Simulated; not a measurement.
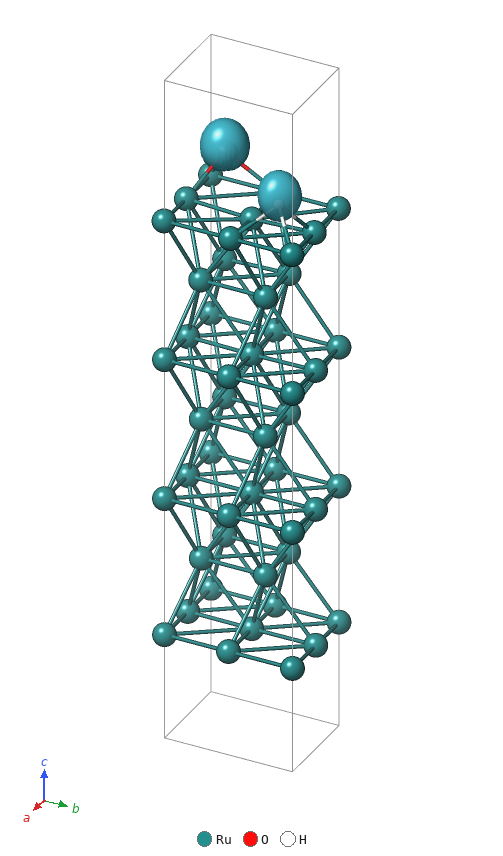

*HRu$_{28}$O (slab). Isosurface of the ELF at 0.75 (cyan), seen slightly off an axis. Only the valence region is drawn (cores and ρ < 0.01 e/Å³ removed). Sticks mark near contacts.*

Computed without spin polarisation.

These are results of an electronic-structure code, DFT PBE, scalar-relativistic, plane waves, PAW, not measurements.

In a PAW calculation such maps are meaningful between the atoms, not at the nuclei.

Input

```
crystal:
  lattice:
    - [5.412, 0.0, 0.0]
    - [2.706, 4.6869294853, 0.0]
    - [0.0, 0.0, 30.246]
  atoms:
    - { symbol: Ru, position: [0.0, 0.0, 0.287641341] }
    - { symbol: Ru, position: [0.1666666667, 0.1666666667, 0.3584275607] }
    - { symbol: Ru, position: [0.0, 0.0, 0.4292137803] }
    - { symbol: Ru, position: [0.1666666667, 0.1666666667, 0.5] }
    - { symbol: Ru, position: [0.0, 0.0, 0.5707862197] }
    - { symbol: Ru, position: [0.1666666667, 0.1666666667, 0.6415724393] }
    - { symbol: Ru, position: [0.0, 0.0, 0.712358659] }
    - { symbol: Ru, position: [0.0, 0.5, 0.287641341] }
    - { symbol: Ru, position: [0.1666666667, 0.6666666667, 0.3584275607] }
    - { symbol: Ru, position: [0.0, 0.5, 0.4292137803] }
    - { symbol: Ru, position: [0.1666666667, 0.6666666667, 0.5] }
    - { symbol: Ru, position: [0.0, 0.5, 0.5707862197] }
    - { symbol: Ru, position: [0.1666666667, 0.6666666667, 0.6415724393] }
    - { symbol: Ru, position: [0.0, 0.5, 0.712358659] }
    - { symbol: Ru, position: [0.5, 0.0, 0.287641341] }
    - { symbol: Ru, position: [0.6666666667, 0.1666666667, 0.3584275607] }
    - { symbol: Ru, position: [0.5, 0.0, 0.4292137803] }
    - { symbol: Ru, position: [0.6666666667, 0.1666666667, 0.5] }
    - { symbol: Ru, position: [0.5, 0.0, 0.5707862197] }
    - { symbol: Ru, position: [0.6666666667, 0.1666666667, 0.6415724393] }
    - { symbol: Ru, position: [0.5, 0.0, 0.712358659] }
    - { symbol: Ru, position: [0.5, 0.5, 0.287641341] }
    - { symbol: Ru, position: [0.6666666667, 0.6666666667, 0.3584275607] }
    - { symbol: Ru, position: [0.5, 0.5, 0.4292137803] }
    - { symbol: Ru, position: [0.6666666667, 0.6666666667, 0.5] }
    - { symbol: Ru, position: [0.5, 0.5, 0.5707862197] }
    - { symbol: Ru, position: [0.6666666667, 0.6666666667, 0.6415724393] }
    - { symbol: Ru, position: [0.5, 0.5, 0.712358659] }
    - { symbol: O, position: [0.1666666667, 0.1666666667, 0.7520333267] }
    - { symbol: H, position: [0.8333333333, 0.8333333333, 0.7470739933] }
scf:
  occupations: { method: gaussian, width: 0.1 }
  n_extra_bands: 90
output:
  forces: true
  stress: false
  efg: {}
  dos:
    e_range: [-76, 7]
    de: 0.05
    method: { smearing: { sigma: 0.1, scheme: gaussian } }
    projected:
      site_lists:
        s6: [6]
        s13: [13]
        s20: [20]
        s27: [27]
        s5: [5]
        s12: [12]
        s19: [19]
        s26: [26]
        s3: [3]
        s10: [10]
        s17: [17]
        s24: [24]
  write_density: true
  write_potential: true
  elf: true
  volumetric_format: npy
hamiltonian:
  xc: pbe
efield:
  axis: 3
  dipole_correction: true
kpoints:
  mp_grid: { grid: [8, 8, 1] }
relax:
  f_tol: 0.01
```

Command:

```sh
dft run input.yaml --threads 8 --pin off --max-ram 20480MiB --backend cpu --events-out ev --progress --plain --runs-dir out
```

The fields are those of the relaxed geometry.

Question: Describe the localisation domains.

Answer: At this value the surface marks out one region around a hydrogen nucleus and one region wrapped around O (its valence shell), counted in one cell of 30 atoms. Counts are for one cell; the picture repeats the cell along the surface. Profiles from the grid: Ru–H (1.89 Å): the ELF climbs to about 1 towards the hydrogen. Ru–O (2.01 Å): the ELF peaks at about 0.80 in the valence shell of O, 0.6 Å from its nucleus, and drops to about 0.20 between the two atoms (no localised pair shows between them).

Question: Metal or insulator at this level of theory?

Answer: It is gapless in this calculation (a metal or semimetal).

Run time: the PBE relaxation behind this (30 atoms in its input) took 4.2 min (wall time) on 8 threads of Arm Neoverse V1, with a peak memory of 10 GiB. The host was shared with other jobs. The program was a development build.
